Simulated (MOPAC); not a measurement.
**Si$_{2}$H$_{3}$Cl$_{2}$O$_{2}$: property calculation (part 1 of 2)**

- system: Si$_{2}$H$_{3}$Cl$_{2}$O$_{2}$, multiplicity 2, SMILES O[SiH](Cl)O[SiH]Cl
- method: PM6-DH+, unrestricted, dispersion DH+, COSMO solvent (MOPAC 23.2.5)

Some settings of this run were made unusual or wrong on purpose. The geometry: force field.

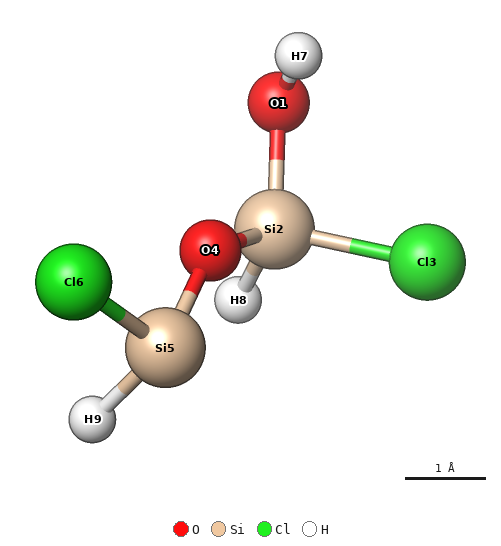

**Figure 1.** The structure (ball-and-stick view, seen at a tilt; atoms are numbered from 1 in the order of the input). Bond lengths as drawn: Cl–Si 2.01 to 2.05 Å, H–O 0.96 Å, H–Si 1.46 to 1.53 Å and O–Si 1.61 to 1.67 Å.

Input file (input.mop)
```
LOCALIZE MULLIK 1SCF EPS=0.5 MULLIK ITRY=51 DOUBLET PM6-DH+ THREADS=1 AUX(PRECISION=6)

O[SiH](Cl)O[SiH]Cl
O     -1.005500 +1    -2.086600 +1    -0.492000 +1
Si    -0.239300 +1    -0.990500 +1     0.464600 +1
Cl     1.529500 +1    -1.875000 +1     0.826200 +1
O      0.168100 +1     0.410600 +1    -0.356000 +1
Si     0.728500 +1     1.887700 +1    -0.057200 +1
Cl     0.530100 +1     2.954900 +1    -1.791600 +1
H     -0.595300 +1    -2.225800 +1    -1.346900 +1
H     -0.906400 +1    -0.717200 +1     1.730600 +1
H     -0.121200 +1     2.595500 +1     1.005100 +1
```

Launch command:
```bash
mopac input.mop
```

Output
```
MOPAC v23.2.5
PM6-DH+ CALCULATION RESULTS

 *  PM6-DH+    - CORRECT DISPERSION AND HYDROGEN BOND TERMS USING PM6-DH+
 *  DOUBLET    - SPIN STATE DEFINED AS A DOUBLET
 *  EPS=0.5    - USE COSMO IMPLICIT SOLVATION MODEL
 *  1SCF       - DO 1 SCF AND THEN STOP
 *  THREADS=1  - MULTI-THREADING NOT USED
 *  ITRY=      - DO A MAXIMUM OF    51 ITERATIONS FOR SCF
 *  AUX        - OUTPUT AUXILIARY INFORMATION
 *  LOCALIZE   - LOCALIZED ORBITALS TO BE PRINTED
 *  MULLIK     - THE MULLIKEN ANALYSIS TO BE PERFORMED
LOCALIZE MULLIK 1SCF EPS=0.5 MULLIK ITRY=51 DOUBLET PM6-DH+ THREADS=1 AUX(PRECISION=6)

 O[SiH](Cl)O[SiH]Cl
   ATOM   CHEMICAL          X               Y               Z
  NUMBER   SYMBOL      (ANGSTROMS)     (ANGSTROMS)     (ANGSTROMS)

     1       O         -1.00550000  *  -2.08660000  *  -0.49200000  *
     2      Si         -0.23930000  *  -0.99050000  *   0.46460000  *
     3      Cl          1.52950000  *  -1.87500000  *   0.82620000  *
     4       O          0.16810000  *   0.41060000  *  -0.35600000  *
     5      Si          0.72850000  *   1.88770000  *  -0.05720000  *
     6      Cl          0.53010000  *   2.95490000  *  -1.79160000  *
     7       H         -0.59530000  *  -2.22580000  *  -1.34690000  *
     8       H         -0.90640000  *  -0.71720000  *   1.73060000  *
     9       H         -0.12120000  *   2.59550000  *   1.00510000  *

          CARTESIAN COORDINATES

    NO.       ATOM           X           Y           Z

     1         O         -1.0055     -2.0866     -0.4920
     2        Si         -0.2393     -0.9905      0.4646
     3        Cl          1.5295     -1.8750      0.8262
     4         O          0.1681      0.4106     -0.3560
     5        Si          0.7285      1.8877     -0.0572
     6        Cl          0.5301      2.9549     -1.7916
     7         H         -0.5953     -2.2258     -1.3469
     8         H         -0.9064     -0.7172      1.7306
     9         H         -0.1212      2.5955      1.0051

 "Third-Generation Hydrogen-Bonding Corrections for Semiempirical QM Methods and Force Fields"

           Empirical Formula: H3 O2 Si2 Cl2  =     9 atoms

      MOLECULAR POINT GROUP   :   C1

 DOUBLET STATE CALCULATION

          UHF CALCULATION, NO. OF ALPHA ELECTRONS =   19
                           NO. OF BETA  ELECTRONS =   18

          *********************************************
          *                                           *
          *                 WARNING                   *
          *                                           *
          *********************************************

          Dispersion parameters missing for Silicon

          *********************************************
          *                                           *
          *              END OF WARNING               *
          *                                           *
          *********************************************

 -------------------------------------------------------------------------------
 LOCALIZE MULLIK 1SCF EPS=0.5 MULLIK ITRY=51 DOUBLET PM6-DH+ THREADS=1 AUX(PRECISION=6)

 O[SiH](Cl)O[SiH]Cl

     1SCF WAS SPECIFIED, SO BFGS WAS NOT USED
     SCF FIELD WAS ACHIEVED

                              PM6-DH+ CALCULATION

          FINAL HEAT OF FORMATION =       -203.89155 KCAL/MOL =    -853.08226 KJ/MOL
          VAN DER WAALS AREA      =        165.82 SQUARE ANGSTROMS

          DIELECTRIC ENERGY       =          0.09544 EV

          IONIZATION POTENTIAL    =          7.517219 EV
          ALPHA SOMO LUMO (EV)    =         -7.517 -0.684
          BETA  SOMO LUMO (EV)    =        -11.243 -1.500
          NO. OF ALPHA ELECTRONS  =         19
          NO. OF BETA  ELECTRONS  =         18
          MOLECULAR WEIGHT        =        162.0995         POINT GROUP:  C1

          MOLECULAR DIMENSIONS (Angstroms)

            Atom       Atom       Distance
           Cl     6   Cl     3     5.58387
            H     9    H     7     4.48381
            H     8   Cl     6     2.53863

          SCF CALCULATIONS        =          2

          WALL-CLOCK TIME         =      0.043 SECONDS
          COMPUTATION TIME        =      0.044 SECONDS

   ATOM   CHEMICAL          X               Y               Z
  NUMBER   SYMBOL      (ANGSTROMS)     (ANGSTROMS)     (ANGSTROMS)

     1       O         -1.00550000  *  -2.08660000  *  -0.49200000  *
     2      Si         -0.23930000  *  -0.99050000  *   0.46460000  *
     3      Cl          1.52950000  *  -1.87500000  *   0.82620000  *
     4       O          0.16810000  *   0.41060000  *  -0.35600000  *
     5      Si          0.72850000  *   1.88770000  *  -0.05720000  *
     6      Cl          0.53010000  *   2.95490000  *  -1.79160000  *
     7       H         -0.59530000  *  -2.22580000  *  -1.34690000  *
     8       H         -0.90640000  *  -0.71720000  *   1.73060000  *
     9       H         -0.12120000  *   2.59550000  *   1.00510000  *

                             CARTESIAN COORDINATES

   1    O       -1.005500000    -2.086600000    -0.492000000
   2   Si       -0.239300000    -0.990500000     0.464600000
   3   Cl        1.529500000    -1.875000000     0.826200000
   4    O        0.168100000     0.410600000    -0.356000000
   5   Si        0.728500000     1.887700000    -0.057200000
   6   Cl        0.530100000     2.954900000    -1.791600000
   7    H       -0.595300000    -2.225800000    -1.346900000
   8    H       -0.906400000    -0.717200000     1.730600000
   9    H       -0.121200000     2.595500000     1.005100000

           Empirical Formula: H3 O2 Si2 Cl2  =     9 atoms

      MOLECULAR POINT GROUP   :   C1

          ALPHA EIGENVALUES
 -30.73917 -30.45343 -26.21036 -26.15074 -20.05918 -18.86168 -16.82178 -15.60359
 -15.10012 -14.72329 -13.86412 -13.59992 -12.59714 -12.28608 -11.71392 -11.59120
 -11.54229 -11.38466  -7.51722  -0.68356  -0.33580  -0.05103   0.03973   0.40053
   0.72612   0.95490   0.97228   1.24149   1.41702   2.17090   2.25152   2.80923
   3.36968   4.13580   4.50002   4.58948   4.98734  88.57345  88.63022  88.70725
  88.95557  88.95813  89.05114  89.14757  89.18965  89.52876  89.52972

           BETA EIGENVALUES
 -30.72742 -30.31263 -26.16832 -25.78963 -19.98672 -18.76099 -16.67837 -15.45445
 -14.99554 -14.54840 -13.84061 -13.58108 -12.34084 -12.02672 -11.67406 -11.57874
 -11.45336 -11.24344  -1.50038  -0.27915  -0.10361  -0.03252   0.14742   0.43651
   0.74382   0.97385   1.07630   1.27553   1.68940   2.21630   2.28704   2.84937
   3.85742   4.17621   4.51186   4.86362   5.01725  88.57502  88.63142  88.70974
  88.95670  88.96058  89.15990  89.24598  89.27569  89.56748  89.56768

              NET ATOMIC CHARGES AND DIPOLE CONTRIBUTIONS

  ATOM NO.   TYPE          CHARGE      No. of ELECS.   s-Pop       p-Pop       d-Pop
    1          O          -0.505079        6.5051     1.67649     4.82859
    2         Si           0.519480        3.4805     1.01469     1.30346     1.16238
    3         Cl          -0.148667        7.1487     1.99220     5.15357     0.00289
    4          O          -0.465542        6.4655     1.62368     4.84186
    5         Si           0.384113        3.6159     1.35315     1.41213     0.85061
    6         Cl          -0.178443        7.1784     1.99338     5.18302     0.00204
    7          H           0.349751        0.6502     0.65025
    8          H           0.033687        0.9663     0.96631
    9          H           0.010701        0.9893     0.98930
 DIPOLE           X         Y         Z       TOTAL
 POINT-CHG.     0.111     0.240     2.058     2.075
 HYBRID        -0.195    -0.314    -1.515     1.559
 SUM           -0.084    -0.075     0.543     0.555

          ATOMIC ORBITAL ELECTRON POPULATIONS

     Atom    s        px        py        pz      x^2-y^2     xz        z^2       yz        xy
    1  O   1.67649   1.69269   1.71069   1.42520
    2 Si   1.01469   0.42481   0.37629   0.50235   0.23648   0.27114   0.20782   0.23047   0.21648
    3 Cl   1.99220   1.51714   1.78893   1.84750   0.00082   0.00062   0.00035   0.00026   0.00085
    4  O   1.62368   1.66502   1.50291   1.67393
    5 Si   1.35315   0.54692   0.37974   0.48547   0.21226   0.13895   0.11939   0.22851   0.15150
    6 Cl   1.99338   1.86031   1.75357   1.56914   0.00028   0.00018   0.00064   0.00084   0.00010
    7  H   0.65025
    8  H   0.96631
    9  H   0.98930

                    (SZ)    =    0.500000
                    (S**2)  =    0.754328

          ATOMIC ORBITAL SPIN POPULATIONS

    Atom   Total    s     px     py     pz   x^2-y^2  xz     z^2    yz     xy
         Atomic
    1  O  0.0017  0.000  0.000  0.001  0.000
    2 Si  0.0087  0.002 -0.001  0.001  0.003  0.001 -0.000 -0.000  0.004 -0.001
    3 Cl  0.0009  0.000  0.000  0.000  0.000 -0.000 -0.000  0.000  0.000 -0.000
    4  O  0.0321  0.008  0.019  0.004  0.001
    5 Si  0.7380  0.268  0.311  0.015 -0.012  0.094  0.049  0.013  0.001  0.001
    6 Cl  0.0853  0.001  0.027  0.033  0.025  0.000  0.000  0.000  0.000  0.000
    7  H -0.0002 -0.000
    8  H  0.0014  0.001
    9  H  0.1320  0.132

          NUMBER OF ITERATIONS =  13
          LOCALIZATION VALUE =  14.336299830

 NUMBER OF CENTERS  LMO ENERGY     COMPOSITION OF ORBITALS
                                   (AS PERCENT OF THE LMO)

  1    1.0000        -25.43102   CL 6 100.0
  2    1.0002        -25.37095   CL 3 100.0
  3    1.5577        -24.16677   O  4 77.34   SI 5 20.87   SI 2  1.68
  4    1.8910        -23.35757   O  1 65.11   H  7 32.29   SI 2  2.56
  5    1.6275        -22.53616   O  4 74.93   SI 2 22.96   SI 5  1.67
  6    1.6022        -22.31079   O  1 75.16   SI 2 24.34
  7    1.1032        -18.05209   O  1 95.09   SI 2  4.72
  8    1.3032        -15.80664   O  4 87.13   SI 5  7.11   SI 2  5.56
  9    1.7438        -15.21337   CL 3 69.77   SI 2 29.43
 10    1.3649        -14.88930   O  4 84.94   SI 5  7.94   SI 2  6.94
 11    2.0179        -14.40574   SI 2 52.27   H  8 47.15
 12    1.6039        -14.24508   CL 6 74.89   SI 5 25.01
 13    1.2293        -13.73904   O  1 89.61   SI 2 10.24
 14    1.9775        -13.18226   H  9 55.76   SI 5 44.14
 15    1.1442        -11.94093   CL 3 93.25   SI 2  6.65
 16    1.1309        -11.91397   CL 3 93.84   SI 2  5.97
 17    1.1452        -11.70673   CL 6 93.21   SI 5  6.67
 18    1.1082        -11.66269   CL 6 94.86   SI 5  5.00
 19    1.0254        -10.88881   SI 5 98.75

                     LOCALIZED ORBITALS

    ROOT NO.    1           2           3           4           5           6

           -25.43102   -25.37095   -24.16677   -23.35757   -22.53616   -22.31079

  S  O   1  -0.00005     0.00103     0.01059    -0.34350     0.00670     0.50547
 PX  O   1   0.00004    -0.00013     0.00447    -0.31063     0.01119     0.34998
 PY  O   1   0.00011     0.00131     0.00390     0.10406     0.01638     0.49385
 PZ  O   1  -0.00008    -0.00026     0.00131     0.65251    -0.00044     0.36015

  S Si   2  -0.00083    -0.00269    -0.04431     0.00847    -0.23607     0.25119
 PX Si   2  -0.00059     0.00488     0.01530    -0.05270    -0.06980    -0.11308
 PY Si   2  -0.00147    -0.00224     0.07258    -0.00139    -0.24189    -0.18579
 PZ Si   2   0.00073     0.00288     0.04025     0.07775     0.18478    -0.21825
 X2 Si   2   0.00036    -0.00128    -0.01540     0.02043     0.15666    -0.06119
 XZ Si   2   0.00030    -0.00304     0.02000     0.02643     0.03256     0.15410
 Z2 Si   2   0.00018     0.00108    -0.05086    -0.09399     0.04951     0.00600
 YZ Si   2   0.00059     0.00212     0.06696    -0.03981     0.20038     0.18899
 XY Si   2  -0.00051     0.00063     0.00461     0.07159    -0.08992     0.14876

  S Cl   3   0.00001     0.99346     0.00138     0.00056     0.00262    -0.00314
 PX Cl   3  -0.00006     0.10067    -0.01226    -0.00471    -0.02030     0.02949
 PY Cl   3   0.00019    -0.05147    -0.00309    -0.00034     0.01748    -0.00863
 PZ Cl   3  -0.00010     0.01283    -0.00250    -0.00912    -0.01124     0.01339
 X2 Cl   3   0.00001    -0.00058    -0.00431    -0.00201     0.00160     0.01069
 XZ Cl   3  -0.00001    -0.00027    -0.00053    -0.00791    -0.00577     0.01074
 Z2 Cl   3   0.00000     0.00064    -0.00164    -0.00388     0.00496    -0.00431
 YZ Cl   3   0.00001     0.00024    -0.00085    -0.00099     0.00701    -0.00053
 XY Cl   3   0.00001     0.00076    -0.00155    -0.00138     0.01040    -0.00219

  S  O   4   0.00088     0.00134     0.63301     0.00345    -0.53544    -0.00971
 PX  O   4   0.00003    -0.00100     0.15023    -0.00135     0.21200     0.00533
 PY  O   4  -0.00020    -0.00016     0.57287    -0.00400     0.57588     0.01291
 PZ  O   4   0.00052     0.00022     0.14813    -0.00811    -0.29328    -0.00346

  S Si   5  -0.00039    -0.00063     0.12710    -0.00004     0.03072     0.00248
 PX Si   5   0.00073     0.00173    -0.18610     0.00242    -0.00201    -0.00969
 PY Si   5   0.00116     0.00187    -0.27359     0.00304     0.04143    -0.01235
 PZ Si   5   0.00028     0.00053    -0.06069    -0.00221    -0.06536    -0.00277
 X2 Si   5   0.00055     0.00050    -0.19278     0.00252    -0.02831    -0.00751
 XZ Si   5   0.00124    -0.00020     0.00916     0.00140     0.02516    -0.00068
 Z2 Si   5   0.00141     0.00006    -0.11134     0.00146    -0.00160    -0.00275
 YZ Si   5   0.00045    -0.00043     0.06111     0.00362     0.08875     0.00417
 XY Si   5  -0.00000    -0.00029     0.16110    -0.00169     0.02024     0.00358

  S Cl   6   0.99384     0.00000    -0.00030    -0.00006    -0.00182     0.00012
 PX Cl   6  -0.01421    -0.00020     0.00753    -0.00011    -0.00228     0.00139
 PY Cl   6   0.05876    -0.00025     0.01118     0.00042     0.00517     0.00087
 PZ Cl   6  -0.09284    -0.00002     0.00000    -0.00015    -0.01239     0.00146
 X2 Cl   6   0.00023     0.00002    -0.00755     0.00011    -0.00184    -0.00033
 XZ Cl   6  -0.00003     0.00002    -0.00147    -0.00001     0.00014    -0.00010
 Z2 Cl   6  -0.00025     0.00001    -0.00015     0.00004    -0.00009    -0.00017
 YZ Cl   6   0.00064     0.00001    -0.00993     0.00001    -0.00186    -0.00019
 XY Cl   6  -0.00004    -0.00002     0.00236    -0.00005    -0.00008     0.00017

  S  H   7  -0.00005    -0.00117    -0.00465    -0.56826    -0.00862     0.00162

  S  H   8   0.00031     0.00131     0.01138    -0.01096     0.05186    -0.05430

  S  H   9   0.00021     0.00034    -0.01734     0.00051    -0.00528     0.00081

    ROOT NO.    7           8           9          10          11          12

           -18.05209   -15.80664   -15.21337   -14.88930   -14.40574   -14.24508

  S  O   1   0.68082     0.00541     0.01396     0.00351    -0.01238     0.00125
 PX  O   1  -0.57453    -0.00014     0.02339    -0.00786    -0.01044     0.00032
 PY  O   1  -0.37713     0.01242     0.01060     0.00904    -0.00281     0.00102
 PZ  O   1   0.12278    -0.01324     0.00425    -0.00439     0.01103     0.00037

  S Si   2  -0.03740     0.00130    -0.31441     0.00499     0.53245     0.00044
 PX Si   2  -0.12765     0.00485    -0.30449     0.15918    -0.19526     0.00447
 PY Si   2  -0.08166     0.04612     0.15474    -0.03688     0.07694     0.00902
 PZ Si   2   0.03152     0.13249    -0.00290     0.02544     0.33270     0.00028
 X2 Si   2   0.03854    -0.08596    -0.13033     0.07100     0.05244    -0.00269
 XZ Si   2  -0.01286     0.05172    -0.10565    -0.09275    -0.20398    -0.00590
 Z2 Si   2  -0.10214    -0.13801     0.13789     0.00101     0.18141    -0.00423
 YZ Si   2  -0.08220     0.07569     0.05864     0.03187     0.07338    -0.00155
 XY Si   2   0.05525     0.03276     0.16790     0.16559    -0.04315     0.00870

  S Cl   3   0.00276    -0.00014    -0.09481    -0.00285    -0.00179     0.00027
 PX Cl   3  -0.01483    -0.00083     0.72806     0.01021     0.01419    -0.00164
 PY Cl   3   0.01827    -0.00329    -0.36205    -0.02172    -0.00722     0.00151
 PZ Cl   3  -0.00701    -0.01104     0.16558     0.00772     0.00343     0.00034
 X2 Cl   3   0.00148    -0.00107    -0.00590    -0.00754     0.00971     0.00021
 XZ Cl   3  -0.00133    -0.00248    -0.00392     0.00229    -0.00233     0.00016
 Z2 Cl   3  -0.00196    -0.00356     0.00554    -0.00138    -0.00716     0.00020
 YZ Cl   3   0.00058     0.00398     0.00207    -0.00655     0.00095    -0.00032
 XY Cl   3   0.00275    -0.00065     0.00817    -0.00466    -0.01246    -0.00026

  S  O   4   0.01534    -0.35516     0.01470    -0.00073    -0.01425    -0.00307
 PX  O   4   0.00018    -0.06176     0.00253     0.87750    -0.00098     0.00490
 PY  O   4  -0.01054     0.15941    -0.01471    -0.25851    -0.00390    -0.00725
 PZ  O   4   0.00508     0.84615     0.00831     0.11230    -0.00493     0.00885

  S Si   5   0.00246     0.00070    -0.00329    -0.01571     0.01189     0.14209
 PX Si   5   0.00465    -0.00216     0.01836     0.12995    -0.02482    -0.15064
 PY Si   5   0.00152     0.01031     0.02387    -0.06928    -0.04955     0.19159
 PZ Si   5   0.00167     0.16727     0.00378     0.03168     0.00116    -0.32114
 X2 Si   5   0.00305    -0.01800     0.00470    -0.17449    -0.00837    -0.12192
 XZ Si   5   0.00011    -0.04296    -0.00192    -0.05450     0.00131     0.01314
 Z2 Si   5   0.00037    -0.05471     0.00099    -0.00318     0.00346     0.12634
 YZ Si   5  -0.00034    -0.18648    -0.00593     0.00358     0.00416    -0.18940
 XY Si   5  -0.00257     0.05502    -0.00797    -0.15165     0.00381    -0.02339

  S Cl   6  -0.00001     0.00185    -0.00023     0.00172     0.00032     0.09517
 PX Cl   6  -0.00047    -0.00375    -0.00233    -0.00719     0.00224     0.01386
 PY Cl   6  -0.00069    -0.02136    -0.00166    -0.01017     0.00186    -0.42270
 PZ Cl   6   0.00050     0.00618    -0.00255     0.01209     0.00394     0.74895
 X2 Cl   6   0.00018     0.00724     0.00049     0.00021    -0.00053    -0.00190
 XZ Cl   6   0.00004     0.00124     0.00013     0.00287    -0.00040     0.00002
 Z2 Cl   6   0.00011     0.00553     0.00027     0.00098    -0.00025     0.00607
 YZ Cl   6   0.00010     0.00374     0.00043     0.00219    -0.00076    -0.00612
 XY Cl   6  -0.00006    -0.00127    -0.00006    -0.00510     0.00030     0.00004

  S  H   7   0.02065     0.00544    -0.01668     0.00184     0.03482     0.00043

  S  H   8   0.01917    -0.01578     0.07238     0.00585     0.68663     0.00231

  S  H   9   0.00250    -0.02395    -0.00042     0.02005    -0.00350    -0.02259

    ROOT NO.   13          14          15          16          17          18

           -13.73904   -13.18226   -11.94093   -11.91397   -11.70673   -11.66269

  S  O   1  -0.01621     0.00290     0.01264     0.01672     0.00163     0.00049
 PX  O   1  -0.54403     0.00158     0.01530     0.01484     0.00224     0.00038
 PY  O   1   0.67690     0.00021     0.00502    -0.01322     0.00141     0.00076
 PZ  O   1  -0.37638     0.00159    -0.00344     0.00963     0.00147    -0.00025
```
